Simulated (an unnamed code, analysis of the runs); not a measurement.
# Conductance against length: trans-(CH=CH)1 chain with thiolate ends, between Au (111) faces with adatoms, and longer members, part 4 of 5

Wanted: G and thermopower along the series, and a fit against length.

unnamed code; DFT PBE, plane waves, PAW; relaxation of a junction, electrodes held but for their tips (the session's first sound run).

So far, conductance of the junction (G₀): step 3 (transmission between the leads, 80 atoms, molecule oligoene …) 0.801; step 6 (84 atoms, molecule oligoene 2, thiolate ends, units 2) 0.766.

### Step 8. Relaxing the junction, 88 atoms, molecule oligoene 3, thiolate ends, units 3

This step: DFT PBE, plane waves, PAW; relaxation of a junction, electrodes held but for their tips (unnamed code).

System of this step: trans-(CH=CH)3 chain with thiolate ends, between Au (111) faces with adatoms. The cell holds 88 atoms: 74 Au, 2 S, 6 C and 6 H. Its edges and angles: a = 8.825 Å, b = 8.825 Å, c = 33.495 Å, α = 90.0°, β = 90.0°, γ = 60.0°. Electrodes: Au (111) 3x3 face with an adatom; the apex atoms were set 12.216 Å apart; the free molecule is S/C=C/C=C/C=C/S. Regions: lower lead, 37 atoms (37 Au); bridge, 14 atoms (2 S, 6 C and 6 H); upper lead, 37 atoms (37 Au). The structure is stacked along c, and the current runs across the ab planes.

The bridge and the electrodes' tips relax, while 72 atoms stay at the lead's spacing, so that the ends still repeat as a lead.

The input, input.yaml:

```yaml
crystal:
  lattice:
    - [8.8246926292, 0.0, 0.0]
    - [4.4123463146, 7.6424079975, 0.0]
    - [0.0, 0.0, 33.495494902]
  atoms:
    - { symbol: Au, position: [0.722222222, 0.722222222, 0.0] }
    - { symbol: Au, position: [0.722222222, 0.055555556, 0.0] }
    - { symbol: Au, position: [0.722222222, 0.388888889, 0.0] }
    - { symbol: Au, position: [0.055555556, 0.722222222, 0.0] }
    - { symbol: Au, position: [0.055555556, 0.055555556, 0.0] }
    - { symbol: Au, position: [0.055555556, 0.388888889, 0.0] }
    - { symbol: Au, position: [0.388888889, 0.722222222, 0.0] }
    - { symbol: Au, position: [0.388888889, 0.055555556, 0.0] }
    - { symbol: Au, position: [0.388888889, 0.388888889, 0.0] }
    - { symbol: Au, position: [0.833333333, 0.833333333, 0.071704482] }
    - { symbol: Au, position: [0.833333333, 0.166666667, 0.071704482] }
    - { symbol: Au, position: [0.833333333, 0.5, 0.071704482] }
    - { symbol: Au, position: [0.166666667, 0.833333333, 0.071704482] }
    - { symbol: Au, position: [0.166666667, 0.166666667, 0.071704482] }
    - { symbol: Au, position: [0.166666667, 0.5, 0.071704482] }
    - { symbol: Au, position: [0.5, 0.833333333, 0.071704482] }
    - { symbol: Au, position: [0.5, 0.166666667, 0.071704482] }
    - { symbol: Au, position: [0.5, 0.5, 0.071704482] }
    - { symbol: Au, position: [0.944444444, 0.944444444, 0.143408965] }
    - { symbol: Au, position: [0.944444444, 0.277777778, 0.143408965] }
    - { symbol: Au, position: [0.944444444, 0.611111111, 0.143408965] }
    - { symbol: Au, position: [0.277777778, 0.944444444, 0.143408965] }
    - { symbol: Au, position: [0.277777778, 0.277777778, 0.143408965] }
    - { symbol: Au, position: [0.277777778, 0.611111111, 0.143408965] }
    - { symbol: Au, position: [0.611111111, 0.944444444, 0.143408965] }
    - { symbol: Au, position: [0.611111111, 0.277777778, 0.143408965] }
    - { symbol: Au, position: [0.611111111, 0.611111111, 0.143408965] }
    - { symbol: Au, position: [0.055555556, 0.055555556, 0.215113447] }
    - { symbol: Au, position: [0.055555556, 0.388888889, 0.215113447] }
    - { symbol: Au, position: [0.055555556, 0.722222222, 0.215113447] }
    - { symbol: Au, position: [0.388888889, 0.055555556, 0.215113447] }
    - { symbol: Au, position: [0.388888889, 0.388888889, 0.215113447] }
    - { symbol: Au, position: [0.388888889, 0.722222222, 0.215113447] }
    - { symbol: Au, position: [0.722222222, 0.055555556, 0.215113447] }
    - { symbol: Au, position: [0.722222222, 0.388888889, 0.215113447] }
    - { symbol: Au, position: [0.722222222, 0.722222222, 0.215113447] }
    - { symbol: Au, position: [0.5, 0.5, 0.281798615] }
    - { symbol: S, position: [0.330924235, 0.499999749, 0.335057838] }
    - { symbol: C, position: [0.460948719, 0.499999701, 0.373690235] }
    - { symbol: C, position: [0.416682004, 0.499999645, 0.411958789] }
    - { symbol: C, position: [0.522322143, 0.499999652, 0.44500197] }
    - { symbol: C, position: [0.477678001, 0.499999622, 0.483293541] }
    - { symbol: C, position: [0.583318183, 0.499999591, 0.516336719] }
    - { symbol: C, position: [0.539051512, 0.499999533, 0.554605272] }
    - { symbol: S, position: [0.669075984, 0.49999962, 0.593237658] }
    - { symbol: H, position: [0.580298936, 0.49999975, 0.365792259] }
    - { symbol: H, position: [0.296428639, 0.499999585, 0.419232436] }
    - { symbol: H, position: [0.642552517, 0.49999968, 0.437748592] }
    - { symbol: H, position: [0.35744767, 0.499999567, 0.490546922] }
    - { symbol: H, position: [0.703571545, 0.499999616, 0.509063066] }
    - { symbol: H, position: [0.419701209, 0.499999629, 0.56250326] }
    - { symbol: Au, position: [0.5, 0.5, 0.646496902] }
    - { symbol: Au, position: [0.277777778, 0.277777778, 0.713182071] }
    - { symbol: Au, position: [0.277777778, 0.611111111, 0.713182071] }
    - { symbol: Au, position: [0.277777778, 0.944444444, 0.713182071] }
    - { symbol: Au, position: [0.611111111, 0.277777778, 0.713182071] }
    - { symbol: Au, position: [0.611111111, 0.611111111, 0.713182071] }
    - { symbol: Au, position: [0.611111111, 0.944444444, 0.713182071] }
    - { symbol: Au, position: [0.944444444, 0.277777778, 0.713182071] }
    - { symbol: Au, position: [0.944444444, 0.611111111, 0.713182071] }
    - { symbol: Au, position: [0.944444444, 0.944444444, 0.713182071] }
    - { symbol: Au, position: [0.388888889, 0.388888889, 0.784886553] }
    - { symbol: Au, position: [0.388888889, 0.722222222, 0.784886553] }
    - { symbol: Au, position: [0.388888889, 0.055555556, 0.784886553] }
    - { symbol: Au, position: [0.722222222, 0.388888889, 0.784886553] }
    - { symbol: Au, position: [0.722222222, 0.722222222, 0.784886553] }
    - { symbol: Au, position: [0.722222222, 0.055555556, 0.784886553] }
    - { symbol: Au, position: [0.055555556, 0.388888889, 0.784886553] }
    - { symbol: Au, position: [0.055555556, 0.722222222, 0.784886553] }
    - { symbol: Au, position: [0.055555556, 0.055555556, 0.784886553] }
    - { symbol: Au, position: [0.5, 0.5, 0.856591035] }
    - { symbol: Au, position: [0.5, 0.833333333, 0.856591035] }
    - { symbol: Au, position: [0.5, 0.166666667, 0.856591035] }
    - { symbol: Au, position: [0.833333333, 0.5, 0.856591035] }
    - { symbol: Au, position: [0.833333333, 0.833333333, 0.856591035] }
    - { symbol: Au, position: [0.833333333, 0.166666667, 0.856591035] }
    - { symbol: Au, position: [0.166666667, 0.5, 0.856591035] }
    - { symbol: Au, position: [0.166666667, 0.833333333, 0.856591035] }
    - { symbol: Au, position: [0.166666667, 0.166666667, 0.856591035] }
    - { symbol: Au, position: [0.611111111, 0.611111111, 0.928295518] }
    - { symbol: Au, position: [0.611111111, 0.944444444, 0.928295518] }
    - { symbol: Au, position: [0.611111111, 0.277777778, 0.928295518] }
    - { symbol: Au, position: [0.944444444, 0.611111111, 0.928295518] }
    - { symbol: Au, position: [0.944444444, 0.944444444, 0.928295518] }
    - { symbol: Au, position: [0.944444444, 0.277777778, 0.928295518] }
    - { symbol: Au, position: [0.277777778, 0.611111111, 0.928295518] }
    - { symbol: Au, position: [0.277777778, 0.944444444, 0.928295518] }
    - { symbol: Au, position: [0.277777778, 0.277777778, 0.928295518] }
kpoints:
  mp_grid: { grid: [2, 2, 1] }
scf:
  occupations: { method: fermi_dirac, width: 0.1 }
hamiltonian:
  xc: pbe
relax:
  constraints:
    - { sites: [0, 1, 2, 3, 4, 5, 6, 7, 8, 9, 10, 11, 12, 13, 14, 15, 16, 17, 18, 19, 20, 21, 22, 23, 24, 25, 26, 27, 28, 29, 30, 31, 32, 33, 34, 35, 52, 53, 54, 55, 56, 57, 58, 59, 60, 61, 62, 63, 64, 65, 66, 67, 68, 69, 70, 71, 72, 73, 74, 75, 76, 77, 78, 79, 80, 81, 82, 83, 84, 85, 86, 87] }
  f_tol: 0.05
  max_steps: 35
```

On the command line:

```
$ dft run input.yaml --threads 16 --pin off --max-ram 61440MiB --backend cuda --events-out ev --progress --plain --runs-dir out --max-vram 78GiB
```

Numbers of over 12 decimals in the logs are rounded to 6 here.

The log of the run:

```text
[...]
SCF 1 converged in 8 iterations: F = -976446.009665 eV  dr2 = 1.85e-5
[...]
SCF 2 converged in 7 iterations: F = -976446.141888 eV  dr2 = 1.89e-5
[...]
SCF 3 converged in 5 iterations: F = -976446.283062 eV  dr2 = 5.92e-5
[...]
SCF 4 converged in 5 iterations: F = -976446.304816 eV  dr2 = 3.68e-5
[...]
SCF 5 converged in 5 iterations: F = -976446.310567 eV  dr2 = 6.24e-6
[...]
- { symbol: H, position: [0.587004, 0.507632, 0.367637] }
    - { symbol: H, position: [0.299503, 0.497894, 0.418815] }
    - { symbol: H, position: [0.640757, 0.504974, 0.437451] }
    - { symbol: H, position: [0.359243, 0.495026, 0.490845] }
    - { symbol: H, position: [0.700497, 0.502106, 0.509481] }
    - { symbol: H, position: [0.412996, 0.492368, 0.560658] }
[...]
- { symbol: Au, position: [0.944444, 0.277778, 0.928296] }
    - { symbol: Au, position: [0.277777778, 0.611111, 0.928296] }
    - { symbol: Au, position: [0.277778, 0.944444, 0.928296] }
    - { symbol: Au, position: [0.277778, 0.277778, 0.928296] }
[key lines of the parts left out:]
SCF converged after 4 iterations
```

Run time: 10 s. Hardware: 1 × NVIDIA GB200 with 16 threads of Arm Neoverse V2, shared host; peak memory 1.9 GiB.

Relaxation path:

| step | energy less that of the first step (eV) | largest force component (eV/Å) |
| --- | --- | --- |
| 1 | 0.0000 | 2.2586 |
| 2 | -0.1322 | 1.2562 |
| 3 | -0.2734 | 0.6249 |
| 4 | -0.2952 | 0.2963 |
| 5 | -0.3009 | 0.0301 |
| 6 | -0.3009 | 0.0305 |

The atoms that moved most (Å):

| atom | dx | dy | dz | length |
| --- | --- | --- | --- | --- |
| S38 | 0.156 | 0.019 | -0.028 | 0.159 |
| S45 | -0.156 | -0.019 | 0.028 | 0.159 |
| H46 | 0.093 | 0.058 | 0.062 | 0.126 |
| H51 | -0.093 | -0.058 | -0.062 | 0.126 |
| Au37 | 0.011 | -0.027 | -0.099 | 0.103 |
| Au52 | -0.011 | 0.027 | 0.099 | 0.103 |
| C39 | 0.073 | 0.034 | -0.007 | 0.081 |
| C44 | -0.073 | -0.034 | 0.007 | 0.081 |

The largest force component on a free atom ends at 0.031 eV/Å, under the limit of 0.05. The apex atoms end 12.41 Å apart, and their nearest bridge atoms lie at 2.29 Å (Au–S) and 2.29 Å (Au–S).

### Step 9. The open system, 88 atoms, molecule oligoene 3, thiolate ends, units 3

This step: DFT PBE, plane waves, PAW; transmission of a junction between electrodes (unnamed code).

The transmission is computed for this geometry in the same way.

The input, input.yaml:

```yaml
crystal:
  lattice:
    - [8.8246926292, 0.0, 0.0]
    - [4.4123463146, 7.6424079975, 0.0]
    - [0.0, 0.0, 33.495494902]
  atoms:
    - { symbol: Au, position: [0.722222222, 0.722222222, -9.0e-10] }
    - { symbol: Au, position: [0.722222222, 0.055555556, -9.0e-10] }
    - { symbol: Au, position: [0.722222222, 0.388888889, -9.0e-10] }
    - { symbol: Au, position: [0.055555556, 0.722222222, -9.0e-10] }
    - { symbol: Au, position: [0.055555556, 0.055555556, -9.0e-10] }
    - { symbol: Au, position: [0.055555556, 0.388888889, -9.0e-10] }
    - { symbol: Au, position: [0.388888889, 0.722222222, -9.0e-10] }
    - { symbol: Au, position: [0.388888889, 0.055555556, -9.0e-10] }
    - { symbol: Au, position: [0.388888889, 0.388888889, -9.0e-10] }
    - { symbol: Au, position: [0.833333333, 0.833333333, 0.0717044816] }
    - { symbol: Au, position: [0.833333333, 0.166666667, 0.0717044816] }
    - { symbol: Au, position: [0.833333333, 0.5, 0.0717044816] }
    - { symbol: Au, position: [0.166666667, 0.833333333, 0.0717044816] }
    - { symbol: Au, position: [0.166666667, 0.166666667, 0.0717044816] }
    - { symbol: Au, position: [0.166666667, 0.5, 0.0717044816] }
    - { symbol: Au, position: [0.5, 0.833333333, 0.0717044816] }
    - { symbol: Au, position: [0.5, 0.166666667, 0.0717044816] }
    - { symbol: Au, position: [0.5, 0.5, 0.0717044816] }
    - { symbol: Au, position: [0.944444444, 0.944444444, 0.1434089641] }
    - { symbol: Au, position: [0.944444444, 0.277777778, 0.1434089641] }
    - { symbol: Au, position: [0.944444444, 0.611111111, 0.1434089641] }
    - { symbol: Au, position: [0.277777778, 0.944444444, 0.1434089641] }
    - { symbol: Au, position: [0.277777778, 0.277777778, 0.1434089641] }
    - { symbol: Au, position: [0.277777778, 0.611111111, 0.1434089641] }
    - { symbol: Au, position: [0.611111111, 0.944444444, 0.1434089641] }
    - { symbol: Au, position: [0.611111111, 0.277777778, 0.1434089641] }
    - { symbol: Au, position: [0.611111111, 0.611111111, 0.1434089641] }
    - { symbol: Au, position: [0.055555556, 0.055555556, 0.2151134461] }
    - { symbol: Au, position: [0.055555556, 0.388888889, 0.2151134461] }
    - { symbol: Au, position: [0.055555556, 0.722222222, 0.2151134461] }
    - { symbol: Au, position: [0.388888889, 0.055555556, 0.2151134461] }
    - { symbol: Au, position: [0.388888889, 0.388888889, 0.2151134461] }
    - { symbol: Au, position: [0.388888889, 0.722222222, 0.2151134461] }
    - { symbol: Au, position: [0.722222222, 0.055555556, 0.2151134461] }
    - { symbol: Au, position: [0.722222222, 0.388888889, 0.2151134461] }
    - { symbol: Au, position: [0.722222222, 0.722222222, 0.2151134461] }
    - { symbol: Au, position: [0.5030308212, 0.4965133951, 0.2788395077] }
    - { symbol: S, position: [0.3473541386, 0.5024219734, 0.3342112873] }
    - { symbol: C, position: [0.466921515, 0.504507731, 0.3734940943] }
    - { symbol: C, position: [0.4193547866, 0.5012996011, 0.4125328676] }
    - { symbol: C, position: [0.5211661065, 0.5018201336, 0.4443749952] }
    - { symbol: C, position: [0.4788338935, 0.4981798664, 0.483920521] }
    - { symbol: C, position: [0.5806452134, 0.4987003989, 0.5157626486] }
    - { symbol: C, position: [0.533078485, 0.495492269, 0.5548014219] }
    - { symbol: S, position: [0.6526458614, 0.4975780266, 0.5940842289] }
    - { symbol: H, position: [0.5870039213, 0.5076320453, 0.3676374986] }
    - { symbol: H, position: [0.2995027302, 0.4978944832, 0.4188149174] }
    - { symbol: H, position: [0.6407572385, 0.504973735, 0.4374509694] }
    - { symbol: H, position: [0.3592427615, 0.495026265, 0.4908445468] }
    - { symbol: H, position: [0.7004972698, 0.5021055168, 0.5094805988] }
    - { symbol: H, position: [0.4129960787, 0.4923679547, 0.5606580176] }
    - { symbol: Au, position: [0.4969691788, 0.5034866049, 0.6494560085] }
    - { symbol: Au, position: [0.277777778, 0.277777778, 0.7131820701] }
    - { symbol: Au, position: [0.277777778, 0.611111111, 0.7131820701] }
    - { symbol: Au, position: [0.277777778, 0.944444444, 0.7131820701] }
    - { symbol: Au, position: [0.611111111, 0.277777778, 0.7131820701] }
    - { symbol: Au, position: [0.611111111, 0.611111111, 0.7131820701] }
    - { symbol: Au, position: [0.611111111, 0.944444444, 0.7131820701] }
    - { symbol: Au, position: [0.944444444, 0.277777778, 0.7131820701] }
    - { symbol: Au, position: [0.944444444, 0.611111111, 0.7131820701] }
    - { symbol: Au, position: [0.944444444, 0.944444444, 0.7131820701] }
    - { symbol: Au, position: [0.388888889, 0.388888889, 0.7848865521] }
    - { symbol: Au, position: [0.388888889, 0.722222222, 0.7848865521] }
    - { symbol: Au, position: [0.388888889, 0.055555556, 0.7848865521] }
    - { symbol: Au, position: [0.722222222, 0.388888889, 0.7848865521] }
    - { symbol: Au, position: [0.722222222, 0.722222222, 0.7848865521] }
    - { symbol: Au, position: [0.722222222, 0.055555556, 0.7848865521] }
    - { symbol: Au, position: [0.055555556, 0.388888889, 0.7848865521] }
    - { symbol: Au, position: [0.055555556, 0.722222222, 0.7848865521] }
    - { symbol: Au, position: [0.055555556, 0.055555556, 0.7848865521] }
    - { symbol: Au, position: [0.5, 0.5, 0.8565910346] }
    - { symbol: Au, position: [0.5, 0.833333333, 0.8565910346] }
    - { symbol: Au, position: [0.5, 0.166666667, 0.8565910346] }
    - { symbol: Au, position: [0.833333333, 0.5, 0.8565910346] }
    - { symbol: Au, position: [0.833333333, 0.833333333, 0.8565910346] }
    - { symbol: Au, position: [0.833333333, 0.166666667, 0.8565910346] }
    - { symbol: Au, position: [0.166666667, 0.5, 0.8565910346] }
    - { symbol: Au, position: [0.166666667, 0.833333333, 0.8565910346] }
    - { symbol: Au, position: [0.166666667, 0.166666667, 0.8565910346] }
    - { symbol: Au, position: [0.611111111, 0.611111111, 0.9282955171] }
    - { symbol: Au, position: [0.611111111, 0.944444444, 0.9282955171] }
    - { symbol: Au, position: [0.611111111, 0.277777778, 0.9282955171] }
    - { symbol: Au, position: [0.944444444, 0.611111111, 0.9282955171] }
    - { symbol: Au, position: [0.944444444, 0.944444444, 0.9282955171] }
    - { symbol: Au, position: [0.944444444, 0.277777778, 0.9282955171] }
    - { symbol: Au, position: [0.277777778, 0.611111111, 0.9282955171] }
    - { symbol: Au, position: [0.277777778, 0.944444444, 0.9282955171] }
    - { symbol: Au, position: [0.277777778, 0.277777778, 0.9282955171] }
kpoints:
  mp_grid: { grid: [4, 4, 1] }
scf:
  occupations: { method: fermi_dirac, width: 0.1 }
hamiltonian:
  xc: pbe
output:
  transmission: { leads: [[79, 0]], e_range: [-0.7, 0.7], de: 0.035, kmesh: [4, 4] }
  dos: { projected: true, e_range: [-5, 4] }
  write_potential: true
  write_density: true
  volumetric_format: npy
```

The log of the run:

```text
[...]
Crystal: 88 atoms, lattice volume = 2259.000 Å³
Basis set: ecut = 420 eV, 44169 PW (Γ)
Bands: 869, of which v1, the nominal top of the filled ones, is band 724 counted from 1 (723 counted from 0)
Symmetry: 2 space group operations
[...]
k-points: 10 of 16
[...]
transmission: 459 of 510 steps passed
[...]
SCF converged after 10 iterations
[...]
--- Transmission ---
  basis      : 595 plane waves across, 51 finite elements along
  points     : 10, standing for a mesh of 4 x 4
  on the GPU : 10 of these points
[...]
filled         : 1.7 meV over the level at which it is neutral
    channels       : 7.687500e0 a spin
[...]
junction   : crystal 0 to crystal 0, -0.50 to 30.59 Å
    transmission   : 8.975533e-1 a spin
[...]
resistance     : 1.1035e-2 Ω µm² beyond half of each lead's own
```

It took 2.9 min on 1 × NVIDIA GB200 with 16 threads; peak memory 18 GiB.

The transmission, one spin by energy, zero at the Fermi level:

| energy (eV) | transmission, one spin |
| --- | --- |
| -0.700 | 0.0219 |
| -0.630 | 0.0220 |
| -0.525 | 0.0240 |
| -0.455 | 0.0273 |
| -0.385 | 0.0351 |
| -0.280 | 0.0588 |
| -0.210 | 0.0966 |
| -0.140 | 0.201 |
| -0.035 | 0.897 |
| 0.000 | 0.898 |
| 0.035 | 0.579 |
| 0.140 | 0.127 |
| 0.210 | 0.0629 |
| 0.280 | 0.0461 |
| 0.385 | 0.0239 |
| 0.455 | 0.0153 |
| 0.525 | 0.0120 |
| 0.630 | 0.00907 |
| 0.700 | 0.00791 |

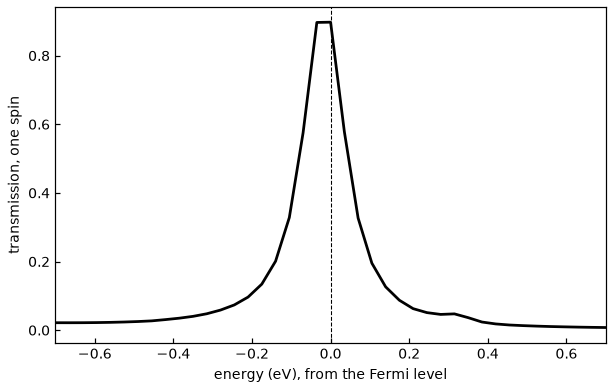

Transmission, one spin against energy.

The conductance is 0.715 G₀; the transmission at the nearest energy alone would give 0.898 G₀, so T(E) varies within the thermal window. The conductance is 0.93 times that of the last run that gave one. The lead's Hamiltonian steps by 23.0 meV, which the program lets pass, though it counts in the error estimate. The largest term of the program's error estimate is 45 %, from the steps of its leads' Hamiltonians or their offsets.

### Step 10. Conductance and thermopower from T(E), 88 atoms

This step: Landauer integrals over the computed T(E), interpolated linearly between its energies (analysis of the runs above).

The thermopower is 18.8 μV/K. The Lorenz ratio is 0.59, where the Wiedemann-Franz law gives 1. These values rest on a semilocal level alignment and on the mesh across the current. Moving the level by up to 0.1 eV either way gives -76 to 93 μV/K.

(Continued in part 5 of 5.)

[Logs are printed without paths, hosts, clocks, repeated set-up lines and the standing remarks that a program may print on its own settings, such as how far it seeks lower states.]

[Hosts, paths, dates, database ids (printed as entryN), source tags and the programs' standing remarks are cut or masked in the printed files.]
